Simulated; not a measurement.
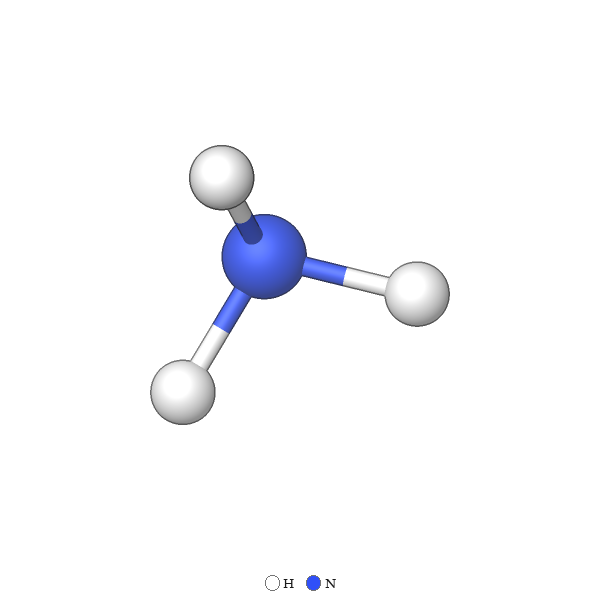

Ball-and-stick drawing of a structure. Every bond is drawn as one stick, whatever its order.

Describe the molecule.

It has 4 atoms: 1 nitrogen and 3 hydrogen (NH₃). This geometry has C3v symmetry. Coordination: 1 N trigonal pyramidal.

More results for the same structure follow; atom numbers are the same in all pictures, views and colours differ. Computed geometry: PBE0-D4/def2-TZVP optimisation.

### Shape

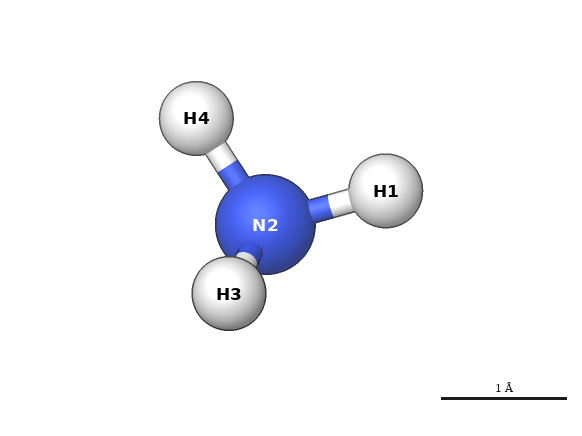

Numbered structure.

Which atoms are bonded, and how long are the bonds?

```csv
bond,length (Å)
H1–N2,1.013
N2–H3,1.013
N2–H4,1.013
```

### Charges

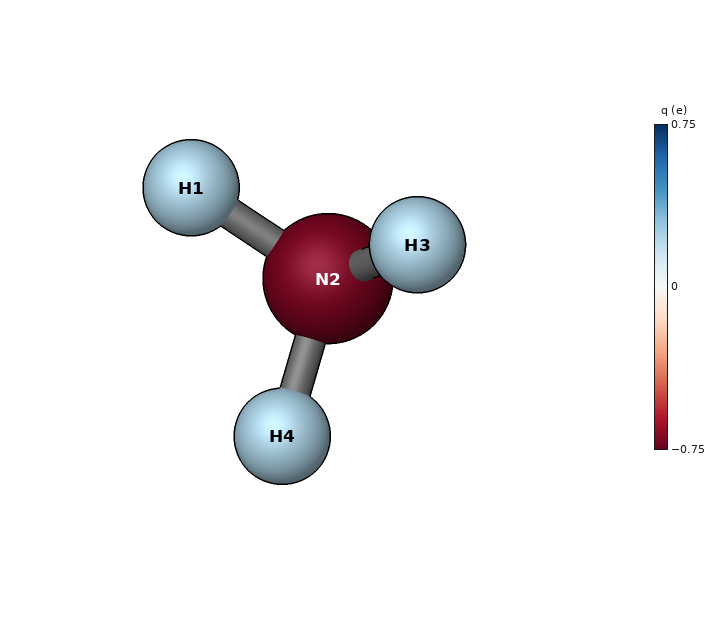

Atoms are coloured by their Mulliken charges. Level of theory: RKS PBE0-D4/def2-TZVP.

Give the Mulliken charges atom by atom.

```tsv
atom	value (e)
H1	0.23
N2	−0.70
H3	0.23
H4	0.23
```

### Electronic properties

Level of theory: RKS PBE0-D4/def2-TZVP.

Estimate the dipole moment.

1.69 D.

Give the harmonic zero-point energy at this level.

90.5 kJ/mol.

### Thermal motion

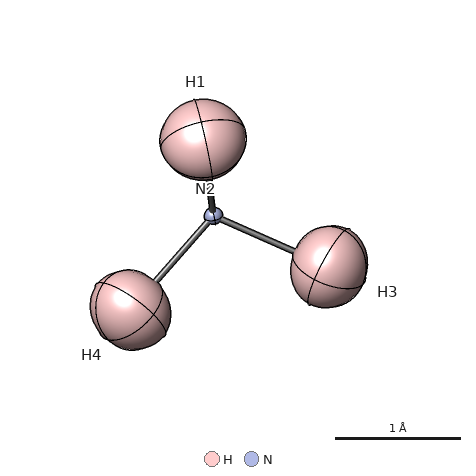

Displacement ellipsoids at the 50 % level, enlarged 3 times, from the internal vibrations of the free molecule (harmonic, no overall translation or rotation; no half-axis is drawn under 0.075 Å). Vibrations computed with RKS PBE0-D4/def2-TZVP. Temperature: 200 K.

List U_eq and the three principal root-mean-square amplitudes for each kind of atom.

```csv
atom,U_eq (Å²),rms amplitudes (Å)
"H1, H3, H4",0.0051,"0.066, 0.073, 0.074"
N2,0.00011,"0.008, 0.008, 0.014"
```

Mulliken values depend strongly on the basis set and can even reverse the polarity of a bond.

Wall times with 4 atoms in the input: PBE0-D4/def2-TZVP relaxation, 1.7 s; PBE0-D4/def2-TZVP vibrational analysis, 3.2 s. They ran on 8 threads of Intel Xeon at 2.7 GHz. Launch command: `dft run in.yaml --threads 8 --pin off --events-out ev --progress --plain --max-ram 19148MiB`. Each time covers all that its run computed. The hosts were shared, and the program was a development build.
